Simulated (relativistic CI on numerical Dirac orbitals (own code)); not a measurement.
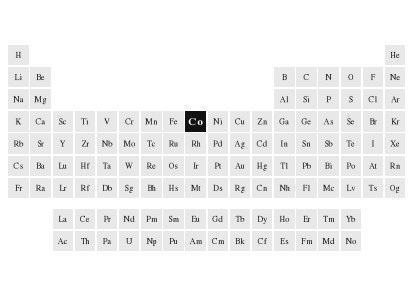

The place of cobalt in the periodic table.

# Relativistic CI calculation, with input and output: Co

- system: Co.
- method: Dirac-Coulomb-Breit CI, KLI orbitals optimised for each configuration, model QED (radiative potential, 1s self-energy scaled to tabulated hydrogen-like ionisation energies), numerical settings as typed (relativistic CI on numerical Dirac orbitals, in-house)

**Input file**
```
atom Co  Z=27  charge=0  electrons=27
nucleus A=59  rms_radius_fm=3.7875
hamiltonian dirac-coulomb  breit=on  qed=on  c_scale=1
orbitals kli  potential=per-configuration
slater_scale 1
correlation none
mixing on
grid step=0.002 r_max=149
scf mixing=0.4 start=green max_iterations=50 tolerance=2e-08 node_fill=0.05
configurations
  [Ar] 3d7 4s2
  [Ar] 3d8 4s
  [Ar] 3d9
  [Ar] 3d7 4s 4p
  [Ar] 3d8 4p
end
```

Hardware: 1 CPU thread, shared host.

The run was one of a batch that the task file lists, launched with:
```bash
python <driver script> task.json out
```

The program writes its results to a structured record and prints no log; tables and figures of this report are taken from that record.

**What the run reported**

```tsv
quantity	value
outcome	refused by the program
```

**What went wrong**

One thing in this input was made wrong on purpose: grid. The program refused the input; the driver noted: the grid has 9410 points, outside 40 to 4096.
